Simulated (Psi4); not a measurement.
Interaction calculation of Ge₂F₄ (part 1 of 2)

The run: interaction calculation of Ge₂F₄. Method and program: SSAPT0/aug-cc-pVDZ, RHF (Psi4 1.11).

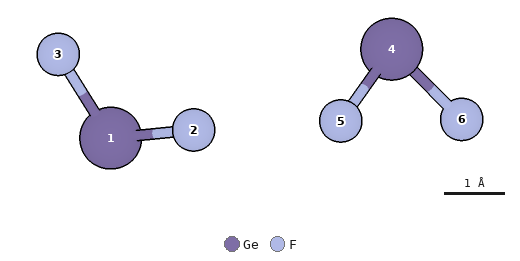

*The structure as given in the input (ball-and-stick view, seen on its broad side; atoms are numbered from 1 in the order of the input). Sticks mark near contacts.*

Bond lengths as drawn: F–Ge 1.80 Å.

## The input (input.inp)
```
memory 1.6 GB

molecule m {
  0 1
  Ge     0.004500    -0.007920    -0.812340
  F      1.320810    -0.018750     0.415140
  F     -1.325320     0.026670     0.397200
  --
  0 1
  Ge     3.454210     2.806210     1.408570
  F      3.438370     1.014400     1.239350
  F      4.935040     3.035490     0.415010
  symmetry c1
  no_reorient
  no_com
}

set globals {
  basis                   aug-cc-pVDZ
  scf_type                df
  scf_initial_accelerator none
  df_basis_scf            def2-universal-jkfit
}

energy('ssapt0')
```

Run as:
```bash
psi4 -i input.inp -o input.out -n 1
```

## The program's output
```
Psi4 1.11 release

   => Loading Basis Set <=

    Name: AUG-CC-PVDZ
    Role: ORBITAL
    Keyword: BASIS

   => Loading Basis Set <=

    Name: AUG-CC-PVDZ
    Role: ORBITAL
    Keyword: BASIS

  //>>>>>>>>>>>>>>>>>>>>>>>>>>>>>>>>>>>//
  //              Dimer HF             //
  //<<<<<<<<<<<<<<<<<<<<<<<<<<<<<<<<<<<//

   => Loading Basis Set <=

    Name: AUG-CC-PVDZ
    Role: ORBITAL
    Keyword: BASIS

         ---------------------------------------------------------
                                   SCF
                              RHF Reference
                        1 Threads,   1525 MiB Core
         ---------------------------------------------------------

  ==> Geometry <==

    Molecular point group: c1
    Full point group: C1

    Geometry (in Angstrom), charge = 0, multiplicity = 1:

       Center              X                  Y                   Z               Mass
    ------------   -----------------  -----------------  -----------------  -----------------
         GE           0.004500000000    -0.007920000000    -0.812340000000    73.921177761000
         F            1.320810000000    -0.018750000000     0.415140000000    18.998403162730
         F           -1.325320000000     0.026670000000     0.397200000000    18.998403162730
         GE           3.454210000000     2.806210000000     1.408570000000    73.921177761000
         F            3.438370000000     1.014400000000     1.239350000000    18.998403162730
         F            4.935040000000     3.035490000000     0.415010000000    18.998403162730

  Running in c1 symmetry.

  Rotational constants: A =      0.12144  B =      0.00659  C =      0.00649 [cm^-1]
  Rotational constants: A =   3640.81933  B =    197.49585  C =    194.69719 [MHz]
  Nuclear repulsion =  652.480946166847275

  Charge       = 0
  Multiplicity = 1
  Electrons    = 100
  Nalpha       = 50
  Nbeta        = 50

  ==> Algorithm <==

  SCF Algorithm Type is DF.
  DIIS enabled.
  MOM disabled.
  Fractional occupation disabled.
  Guess Type is SAD.
  Energy threshold   = 1.00e-08
  Density threshold  = 1.00e-08
  Integral threshold = 1.00e-12

  ==> Primary Basis <==

  Basis Set: AUG-CC-PVDZ
    Blend: AUG-CC-PVDZ
    Number of shells: 64
    Number of basis functions: 164
    Number of Cartesian functions: 178
    Spherical Harmonics?: true
    Max angular momentum: 2

   => Loading Basis Set <=

    Name: DEF2-UNIVERSAL-JKFIT
    Role: JKFIT
    Keyword: DF_BASIS_SCF

  ==> Integral Setup <==

  DFHelper Memory: AOs need 0.169 GiB; user supplied 1.118 GiB.
  SCF_SUBTYPE=INCORE selected. In-core MEM_DF algorithm will be used.
  Using in-core AOs.

  ==> MemDFJK: Density-Fitted J/K Matrices <==

    J tasked:                   Yes
    K tasked:                   Yes
    wK tasked:                   No
    Memory [MiB]:              1144
    Algorithm:                 Core
    Schwarz Cutoff:           1E-12
    Mask sparsity (%):       7.0568
    Fitting Condition:        1E-10

   => Auxiliary Basis Set <=

  Basis Set: DEF2-UNIVERSAL-JKFIT
    Blend: DEF2-UNIVERSAL-JKFIT
    Number of shells: 220
    Number of basis functions: 840
    Number of Cartesian functions: 1114
    Spherical Harmonics?: true
    Max angular momentum: 5

  Minimum eigenvalue in the overlap matrix is 1.0453591335E-03.
  Reciprocal condition number of the overlap matrix is 1.8847633232E-04.
    Using symmetric orthogonalization.

  ==> Pre-Iterations <==

  SCF Guess: Superposition of Atomic Densities via on-the-fly atomic UHF (no occupation information).

   -------------------------
    Irrep   Nso     Nmo
   -------------------------
     A        164     164
   -------------------------
    Total     164     164
   -------------------------

  ==> Iterations <==

                           Total Energy        Delta E     RMS |[F,P]|

   @DF-RHF iter SAD: -4538.21891661743484   -4.53822e+03   0.00000e+00
   @DF-RHF iter   1: -4547.96288083080799   -9.74396e+00   8.27406e-03 DIIS
   @DF-RHF iter   2: -4548.60292236258920   -6.40042e-01   1.65012e-03 DIIS
   @DF-RHF iter   3: -4548.62381290579742   -2.08905e-02   1.95290e-04 DIIS
   @DF-RHF iter   4: -4548.62468494887980   -8.72043e-04   9.87640e-05 DIIS
   @DF-RHF iter   5: -4548.62479613133382   -1.11182e-04   2.15673e-05 DIIS
   @DF-RHF iter   6: -4548.62480422607496   -8.09474e-06   4.21482e-06 DIIS
   @DF-RHF iter   7: -4548.62480474725726   -5.21182e-07   9.99765e-07 DIIS
   @DF-RHF iter   8: -4548.62480477784266   -3.05854e-08   4.37686e-07 DIIS
   @DF-RHF iter   9: -4548.62480478131238   -3.46972e-09   1.47406e-07 DIIS
   @DF-RHF iter  10: -4548.62480478205543   -7.43057e-10   2.50211e-08 DIIS
   @DF-RHF iter  11: -4548.62480478208181   -2.63753e-11   6.66518e-09 DIIS
  Energy and wave function converged.

  ==> Post-Iterations <==

    Orbital Energies [Eh]
    ---------------------

    Doubly Occupied:

       1A   -405.381117     2A   -405.374341     3A    -52.277809
       4A    -52.270991     5A    -46.366546     6A    -46.365577
       7A    -46.364932     8A    -46.359743     9A    -46.358769
      10A    -46.358124    11A    -26.279413    12A    -26.273435
      13A    -26.272568    14A    -26.262268    15A     -7.295398
      16A     -7.288548    17A     -5.270050    18A     -5.265896
      19A     -5.263234    20A     -5.262788    21A     -5.259054
      22A     -5.255955    23A     -1.741332    24A     -1.740705
      25A     -1.736121    26A     -1.734597    27A     -1.733686
      28A     -1.732080    29A     -1.729316    30A     -1.727471
      31A     -1.725246    32A     -1.720635    33A     -1.547086
      34A     -1.539501    35A     -1.524166    36A     -1.513805
      37A     -0.748942    38A     -0.737906    39A     -0.651998
      40A     -0.641164    41A     -0.637789    42A     -0.632081
      43A     -0.627464    44A     -0.621194    45A     -0.609107
      46A     -0.599977    47A     -0.590269    48A     -0.579938
      49A     -0.445644    50A     -0.438413

    Virtual:

      51A     -0.010769    52A      0.004640    53A      0.043139
      54A      0.045680    55A      0.047856    56A      0.058660
      57A      0.074681    58A      0.079476    59A      0.085489
      60A      0.129284    61A      0.135339    62A      0.141665
      63A      0.156226    64A      0.172859    65A      0.208872
      66A      0.212564    67A      0.216178    68A      0.226421
      69A      0.238844    70A      0.255666    71A      0.262925
      72A      0.271396    73A      0.287091    74A      0.307316
      75A      0.320460    76A      0.330903    77A      0.335994
      78A      0.340994    79A      0.353557    80A      0.363099
      81A      0.376110    82A      0.379097    83A      0.394576
      84A      0.427834    85A      0.444457    86A      0.458895
      87A      0.469545    88A      0.530094    89A      0.537424
      90A      0.545927    91A      0.571473    92A      0.592866
      93A      0.615645    94A      0.631571    95A      0.659800
      96A      0.676325    97A      0.712635    98A      0.713244
      99A      0.734904   100A      0.739826   101A      0.746457
     102A      0.769026   103A      0.775857   104A      0.789245
     105A      0.882382   106A      0.902802   107A      0.969747
     108A      0.979535   109A      1.292412   110A      1.330466
     111A      1.342497   112A      1.362849   113A      1.383097
     114A      1.394047   115A      1.403940   116A      1.459679
     117A      1.505836   118A      1.522202   119A      1.526494
     120A      1.563673   121A      1.583872   122A      1.590072
     123A      1.595011   124A      1.606422   125A      1.608684
     126A      1.643333   127A      1.665673   128A      1.735029
     129A      1.760970   130A      1.772615   131A      1.784571
     132A      1.799673   133A      1.821520   134A      1.836027
     135A      1.863260   136A      1.995586   137A      2.201490
     138A      2.206578   139A      2.236388   140A      2.255246
     141A      2.789603   142A      2.801529   143A      2.828051
     144A      2.849304   145A      4.851991   146A      4.860198
     147A      4.876717   148A      4.882912   149A      4.906689
     150A      4.912261   151A      4.918553   152A      4.947041
     153A      4.975189   154A      4.977154   155A      4.988535
     156A      5.009967   157A      5.015846   158A      5.066821
     159A      5.069352   160A      5.107348   161A      5.115560
     162A      5.125232   163A      5.163885   164A      5.299707

    Final Occupation by Irrep:
              A
    DOCC [    50 ]
    NA   [    50 ]
    NB   [    50 ]

  @DF-RHF Final Energy: -4548.62480478208181

   => Energetics <=

    Nuclear Repulsion Energy =            652.4809461668472750
    One-Electron Energy =               -7648.7431181058136644
    Two-Electron Energy =                2447.6373671568849204
    Total Energy =                      -4548.6248047820809006

Computation Completed

Properties will be evaluated at   0.000000,   0.000000,   0.000000 [a0]

Properties computed using the SCF density matrix

 Multipole Moments:

 ------------------------------------------------------------------------------------
     Multipole            Electronic (a.u.)      Nuclear  (a.u.)        Total (a.u.)
 ------------------------------------------------------------------------------------

 L = 1.  Multiply by 2.5417464519 to convert [e a0] to [Debye]
 Dipole X            :       -352.2558919          351.4868295           -0.7690624
 Dipole Y            :       -237.5228777          238.2294011            0.7065234
 Dipole Z            :        -78.6579262           78.0072520           -0.6506743
 Magnitude           :                                                    1.2304509

 ------------------------------------------------------------------------------------

	total time  =          5 seconds =       0.08 minutes

  //>>>>>>>>>>>>>>>>>>>>>>>>>>>>>>>>>>>//
  //            Monomer A HF           //
  //<<<<<<<<<<<<<<<<<<<<<<<<<<<<<<<<<<<//

  ==> Geometry <==

    Molecular point group: c1
    Full point group: C1

    Geometry (in Angstrom), charge = 0, multiplicity = 1:

       Center              X                  Y                   Z               Mass
    ------------   -----------------  -----------------  -----------------  -----------------
         GE           0.004500000000    -0.007920000000    -0.812340000000    73.921177761000
         F            1.320810000000    -0.018750000000     0.415140000000    18.998403162730
         F           -1.325320000000     0.026670000000     0.397200000000    18.998403162730
      Gh(GE)          3.454210000000     2.806210000000     1.408570000000    73.921177761000
      Gh(F)           3.438370000000     1.014400000000     1.239350000000    18.998403162730
      Gh(F)           4.935040000000     3.035490000000     0.415010000000    18.998403162730

  Running in c1 symmetry.

  Rotational constants: A =      0.12144  B =      0.00659  C =      0.00649 [cm^-1]
  Rotational constants: A =   3640.81933  B =    197.49585  C =    194.69719 [MHz]
  Nuclear repulsion =  185.635829571028921

  Charge       = 0
  Multiplicity = 1
  Electrons    = 50
  Nalpha       = 25
  Nbeta        = 25

  ==> Iterations <==

                           Total Energy        Delta E     RMS |[F,P]|

   @DF-RHF iter SAD: -2269.10387590751498   -2.26910e+03   0.00000e+00
   @DF-RHF iter   1: -2273.98534295068566   -4.88147e+00   5.84995e-03 DIIS
   @DF-RHF iter   2: -2274.30564027690798   -3.20297e-01   1.16591e-03 DIIS
   @DF-RHF iter   3: -2274.31606219463811   -1.04219e-02   1.36241e-04 DIIS
   @DF-RHF iter   4: -2274.31649096390856   -4.28769e-04   6.75912e-05 DIIS
   @DF-RHF iter   5: -2274.31654321699398   -5.22531e-05   1.51950e-05 DIIS
   @DF-RHF iter   6: -2274.31654718641130   -3.96942e-06   2.91722e-06 DIIS
   @DF-RHF iter   7: -2274.31654743595982   -2.49549e-07   6.38727e-07 DIIS
   @DF-RHF iter   8: -2274.31654744981370   -1.38539e-08   1.50676e-07 DIIS
   @DF-RHF iter   9: -2274.31654745069773   -8.84029e-10   5.20180e-08 DIIS
   @DF-RHF iter  10: -2274.31654745075093   -5.32054e-11   1.76111e-08 DIIS
   @DF-RHF iter  11: -2274.31654745076094   -1.00044e-11   3.37194e-09 DIIS
  Energy and wave function converged.

  ==> Post-Iterations <==

    Final Occupation by Irrep:
              A
    DOCC [    25 ]
    NA   [    25 ]
    NB   [    25 ]

  @DF-RHF Final Energy: -2274.31654745076094

   => Energetics <=

    Nuclear Repulsion Energy =            185.6358295710289212
    One-Electron Energy =               -3542.8784948663496834
    Two-Electron Energy =                1082.9261178445599398
    Total Energy =                      -2274.3165474507609360

Computation Completed

Properties will be evaluated at   0.000000,   0.000000,   0.000000 [a0]

Properties computed using the SCF density matrix

 Multipole Moments:

 ------------------------------------------------------------------------------------
     Multipole            Electronic (a.u.)      Nuclear  (a.u.)        Total (a.u.)
 ------------------------------------------------------------------------------------
```

The Psi4 run behind this (6 atoms in its input) took 29 s on one thread of Intel Xeon Platinum 8581C (Emerald Rapids). The host was shared with other jobs.
